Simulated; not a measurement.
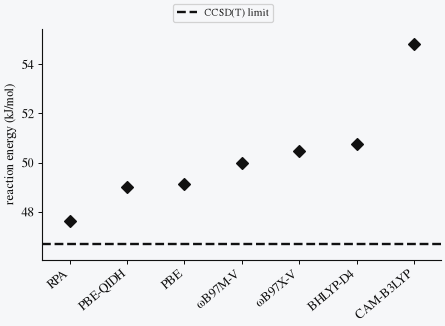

Electronic reaction energy of AlH₃O₂ ([OH][AlH][OH]) + CH₅N (CN) → CH₆AlNO (C[NH][AlH][OH]) + H₂O (O) (SMILES in brackets) at several levels (functionals in def2-TZVPP unless a basis is named), isolated molecules at PBE0-D4 triple-zeta geometries, minima by their frequencies, no zero-point or thermal terms. The line is frozen-core CCSD(T) at the basis limit (MP2 extrapolated from triple and quadruple zeta, plus CCSD(T) less MP2 in a smaller set). RPA and PBE-QIDH hold a correlation term that converges slowly with the basis, so part of the distance to the limit is basis error. No dispersion term is added to PBE-QIDH, PBE and CAM-B3LYP.

Q: What range do the values span, the line included?

A: From 46.7 kJ/mol (CCSD(T) limit) to 54.8 kJ/mol (CAM-B3LYP).

Q: Which level comes closest to the line (CCSD(T) limit), and which misses most?

A: Closest RPA (47.6 kJ/mol), against 46.7 kJ/mol; farthest CAM-B3LYP (54.8 kJ/mol).

Caveats: one conformer of each flexible molecule.
